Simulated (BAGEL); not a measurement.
# HF/3-21G (density fitting with qzvpp-jkfit) run of C2H6SSi (SMILES C=CS[SiH3])

Aim: the energy change on altering one bond length of C2H6SSi at HF/3-21G (density fitting with qzvpp-jkfit), from 2 runs. 

The calculation is run with BAGEL 1.2.2.

### 1 Starting point

C2H6SSi has 10 atoms, charge 0, and is taken as a singlet. SMILES: `C=CS[SiH3]`. The coordinates come from a PBE0-D4/def2-TZVP relaxation. This is one conformer, not always the lowest.

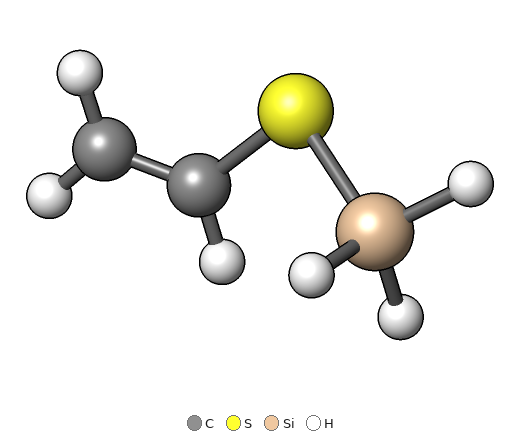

The structure, seen from a chosen angle (carbon grey, sulfur yellow, silicon light orange, hydrogen white).

### 2 The energy at HF/3-21G (density fitting with qzvpp-jkfit)

The input, input.json:

```json
{ "bagel": [

{
  "title": "molecule",
  "basis": "3-21g",
  "df_basis": "qzvpp-jkfit",
  "angstrom": true,
  "geometry": [
    { "atom": "C", "xyz": [      -0.195600,       2.194800,       0.281400 ] },
    { "atom": "C", "xyz": [      -0.226300,       0.880200,       0.452200 ] },
    { "atom": "S", "xyz": [      -1.058900,      -0.210600,      -0.651600 ] },
    { "atom": "Si", "xyz": [       0.221300,      -1.910500,      -0.489400 ] },
    { "atom": "H", "xyz": [      -0.634600,       2.671300,      -0.587500 ] },
    { "atom": "H", "xyz": [       0.268100,       2.831400,       1.025600 ] },
    { "atom": "H", "xyz": [       0.218000,       0.421700,       1.331200 ] },
    { "atom": "H", "xyz": [      -0.480000,      -3.012300,      -1.191100 ] },
    { "atom": "H", "xyz": [       0.422800,      -2.245200,       0.945100 ] },
    { "atom": "H", "xyz": [       1.548200,      -1.672000,      -1.112800 ] }
  ]
},

{ "title": "hf" },

{ "title": "print", "file": "orbitals.molden", "orbitals": true }

]}
```

Run with:

```
$ BAGEL_NUM_THREADS=1 BAGEL input.json > input.out
```

The log of the run:

```text
* using 1 threads per process

  ===============================================================
  ===============================================================

  *** Geometry ***

  { "atom" : "C", "xyz" : [     -0.369630,      4.147571,      0.531769 ] },
  { "atom" : "C", "xyz" : [     -0.427645,      1.663337,      0.854534 ] },
  { "atom" : "S", "xyz" : [     -2.001031,     -0.397976,     -1.231346 ] },
  { "atom" : "Si", "xyz" : [      0.418196,     -3.610322,     -0.924832 ] },
  { "atom" : "H", "xyz" : [     -1.199220,      5.048025,     -1.110214 ] },
  { "atom" : "H", "xyz" : [      0.506636,      5.350571,      1.938103 ] },
  { "atom" : "H", "xyz" : [      0.411960,      0.796898,      2.515603 ] },
  { "atom" : "H", "xyz" : [     -0.907069,     -5.692422,     -2.250853 ] },
  { "atom" : "H", "xyz" : [      0.798976,     -4.242813,      1.785980 ] },
  { "atom" : "H", "xyz" : [      2.925674,     -3.159622,     -2.102887 ] },

  Number of auxiliary basis functions:      514

  Since a DF basis is specified, we compute 2- and 3-index integrals:
    o Being stored without compression. Storage requirement is 0.013 GB

  Number of basis functions:       56
  Number of electrons      :       48

    * METHOD: MOLECULE                             0.18

  *** RHF ***

  === Nuclear Repulsion ===
   201.0327670725

      * DIIS with orbital gradients will be used.

  === RHF iteration (3-21g) ===
      0       -761.65374733          0.01260261           0.05
      1       -761.71122309          0.00441545           0.05
      2       -761.71736801          0.00142881           0.05
      3       -761.71820066          0.00036508           0.04
      4       -761.71825514          0.00010200           0.05
      5       -761.71826585          0.00003199           0.05
      6       -761.71826670          0.00000957           0.04
      7       -761.71826677          0.00000334           0.04
      8       -761.71826678          0.00000073           0.04
      9       -761.71826678          0.00000026           0.04
     10       -761.71826678          0.00000006           0.05
     11       -761.71826678          0.00000002           0.05
     12       -761.71826678          0.00000001           0.05
    * SCF iteration converged.

    * Permanent dipole moment:
           (   -0.665630,     0.105485,    -0.366590) a.u.

    * METHOD: HF                                   0.71

    * METHOD: PRINT                                0.01

  ===============================================================
```

Run time: 1.1 s. Hardware: 1 thread of Arm Neoverse V2, shared host; peak memory 0.093 GiB.

### 3 The distorted shape

The input, input.json:

```json
{ "bagel": [

{
  "title": "molecule",
  "basis": "3-21g",
  "df_basis": "qzvpp-jkfit",
  "angstrom": "true",
  "geometry": [
    { "atom": "C", "xyz": [      -1.787878,       1.908600,       1.029479 ] },
    { "atom": "C", "xyz": [      -1.818578,       0.594000,       1.200279 ] },
    { "atom": "S", "xyz": [      -2.651178,      -0.496800,       0.096479 ] },
    { "atom": "Si", "xyz": [      -1.370978,      -2.196700,       0.258679 ] },
    { "atom": "H", "xyz": [      -2.226878,       2.385100,       0.160579 ] },
    { "atom": "H", "xyz": [      -1.324178,       2.545200,       1.773679 ] },
    { "atom": "H", "xyz": [      -1.374278,       0.135500,       2.079279 ] },
    { "atom": "H", "xyz": [      -2.072278,      -3.298500,      -0.443021 ] },
    { "atom": "H", "xyz": [      -1.169478,      -2.531400,       1.693179 ] },
    { "atom": "H", "xyz": [       1.548200,      -1.672000,      -1.112800 ] }
  ]
},

{
  "title": "hf"
},

{
  "title": "print",
  "file": "orbitals.molden",
  "orbitals": "true"
}

]}
```

Run with:

```
$ BAGEL_NUM_THREADS=1 BAGEL input.json > input.out
```

The log of the run:

```text
* using 1 threads per process

  ===============================================================
  ===============================================================

  *** Geometry ***

  { "atom" : "C", "xyz" : [     -3.378600,      3.606731,      1.945433 ] },
  { "atom" : "C", "xyz" : [     -3.436614,      1.122497,      2.268199 ] },
  { "atom" : "S", "xyz" : [     -5.010000,     -0.938816,      0.182319 ] },
  { "atom" : "Si", "xyz" : [     -2.590773,     -4.151161,      0.488832 ] },
  { "atom" : "H", "xyz" : [     -4.208190,      4.507186,      0.303450 ] },
  { "atom" : "H", "xyz" : [     -2.502334,      4.809731,      3.351768 ] },
  { "atom" : "H", "xyz" : [     -2.597009,      0.256058,      3.929268 ] },
  { "atom" : "H", "xyz" : [     -3.916038,     -6.233262,     -0.837188 ] },
  { "atom" : "H", "xyz" : [     -2.209993,     -4.783653,      3.199645 ] },
  { "atom" : "H", "xyz" : [      2.925674,     -3.159622,     -2.102887 ] },

  Number of auxiliary basis functions:      514

  Since a DF basis is specified, we compute 2- and 3-index integrals:
    o Being stored without compression. Storage requirement is 0.013 GB

  Number of basis functions:       56
  Number of electrons      :       48

    * METHOD: MOLECULE                             0.18

  *** RHF ***

  === Nuclear Repulsion ===
   196.7942195237

      * DIIS with orbital gradients will be used.

  === RHF iteration (3-21g) ===
      0       -761.40301707          0.01476835           0.05
      1       -761.48601578          0.00839012           0.04
      2       -761.52308363          0.00169254           0.05
      3       -761.52496417          0.00038047           0.04
      4       -761.52505070          0.00012088           0.05
      5       -761.52506816          0.00005036           0.05
      6       -761.52507011          0.00001842           0.04
      7       -761.52507043          0.00000518           0.05
      8       -761.52507046          0.00000102           0.05
      9       -761.52507046          0.00000044           0.04
     10       -761.52507046          0.00000015           0.05
     11       -761.52507046          0.00000005           0.05
     12       -761.52507046          0.00000002           0.04
     13       -761.52507046          0.00000001           0.05
    * SCF iteration converged.

    * Permanent dipole moment:
           (    0.297354,    -0.067733,    -0.814629) a.u.

    * METHOD: HF                                   0.75

    * METHOD: PRINT                                0.01

  ===============================================================
```

Run time: 1.1 s. Hardware: 1 thread of Arm Neoverse V2, shared host; peak memory 0.093 GiB.

### 4 Summary of results

Level: HF/3-21G (density fitting with qzvpp-jkfit).

| quantity | value |
| --- | --- |
| first shape: total energy | -761.71827 Eh |
| first shape: dipole moment | 1.95 D |
| first shape: HOMO energy | -9.10 eV |
| first shape: LUMO energy | 3.48 eV |
| first shape: HOMO–LUMO gap | 12.58 eV |
| distorted shape: total energy | -761.52507 Eh |
| distorted shape: dipole moment | 2.21 D |
| distorted shape: HOMO energy | -7.64 eV |
| distorted shape: LUMO energy | -0.86 eV |
| distorted shape: HOMO–LUMO gap | 6.78 eV |
| energy change with the Si4–H10 bond stretched from 1.485 to 3.268 Å | 5.257 eV |

In words: One bond (distorted shape) is far stretched, which a spin-restricted single reference describes badly; a broken-symmetry solution may lie lower. With the Si4–H10 bond stretched from 1.485 to 3.268 Å the energy rises by 5.26 eV (121 kcal/mol). The first shape isn't relaxed at this level, so the change isn't measured from a minimum. A restricted reference can't describe the breaking bond well at this length.
